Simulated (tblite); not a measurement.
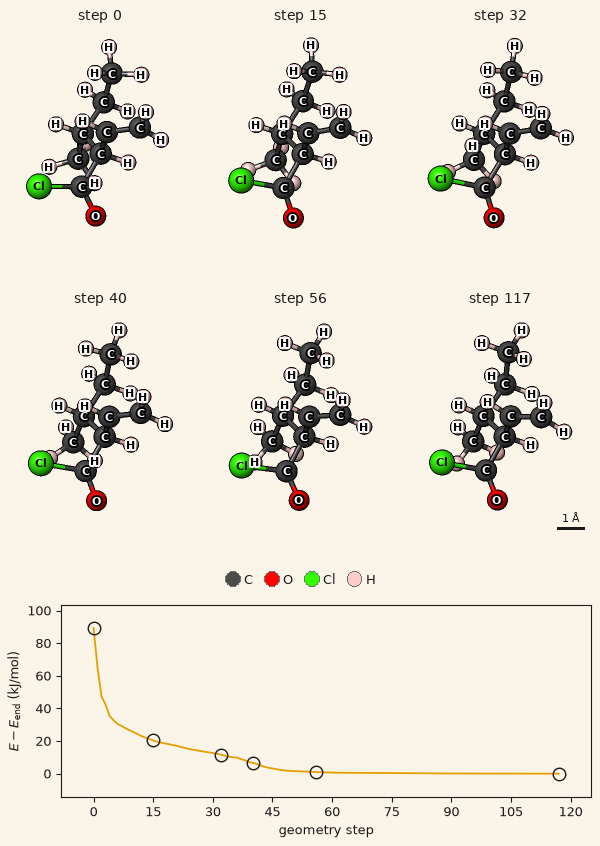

Frames of a relaxation of C8H13ClO, marked on the history of the run. A ball-and-stick model, seen from a free direction.

All numbers below come from GFN2-xTB geometry optimisation, gas phase in tblite. 

Question: Describe the path.

Answer: The largest move after the best rigid fit is that of an H atom, 1.02 Å. Largest moves by element: H 1.02 Å, Cl 0.35 Å, C 0.30 Å, O 0.21 Å. Some distances before and after: C–O 1.244 → 1.184 Å, C–H 1.129 → 1.086 Å, C–C 1.501 → 1.542 Å, C–C 1.489 → 1.524 Å. Bond angles that change, for instance: C–C–Cl 123.0° → 112.9°, C–C–O 118.6° → 127.9°, C–C–H 114.8° → 122.0°. Groups turn about C–C by about 45°, C–C by about 35°, C–C by about 20°. Over 117 geometry steps the energy falls by 89.3 kJ/mol. From step 0 to 15: the Cl atom moves most (0.25 Å), energy −68.9 kJ/mol. From step 15 to 32: H atoms move most (0.33 Å), energy −8.67 kJ/mol. From step 32 to 40: an H atom moves most (0.25 Å), energy −5.02 kJ/mol. From step 40 to 56: H atoms move most (0.32 Å), energy −5.68 kJ/mol. From step 56 to 117: an H atom moves most (0.20 Å), energy −0.99 kJ/mol.

Cost: the GFN2-xTB geometry optimisation behind this (23 atoms in its input) needed 1.2 s (wall time) on one thread of Arm Neoverse V1, with a peak memory of 0.18 GiB. The host was shared with other jobs.
